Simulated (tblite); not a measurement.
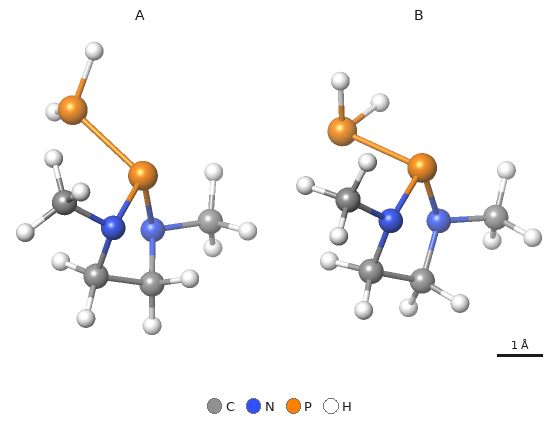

Two geometries of C4H12N2P2, drawn at one scale. One is the start of a relaxation, the other its converged end. The picture is a ball-and-stick view, seen from a free direction.

Theory: GFN2-xTB geometry optimisation, gas phase in tblite. 

Which one is relaxed?

Structure B is the relaxed one. An H atom moves most after the best rigid fit: 1.07 Å. By element the largest moves are H 1.07 Å, P 0.74 Å, N 0.34 Å, C 0.26 Å. Near-neighbour distances that change, for instance: N–P 1.815 → 1.713 Å, H–P 1.451 → 1.389 Å, P–P 2.185 → 2.223 Å, C–H 1.123 → 1.089 Å. Among the angles between lasting bonds that change: P–P–H 111.9° → 89.6°, H–P–H 110.4° → 91.9°, N–P–P 112.8° → 95.4°. Groups turn about C–N by about 50°, C–C by about 35°. After 104 geometry steps the energy has fallen by 2.042 eV.

Time and hardware: the GFN2-xTB geometry optimisation behind this (20 atoms in its input) took 0.88 s of wall time on one thread of Arm Neoverse V1, with a peak memory of 0.18 GiB. The host was shared with other jobs.
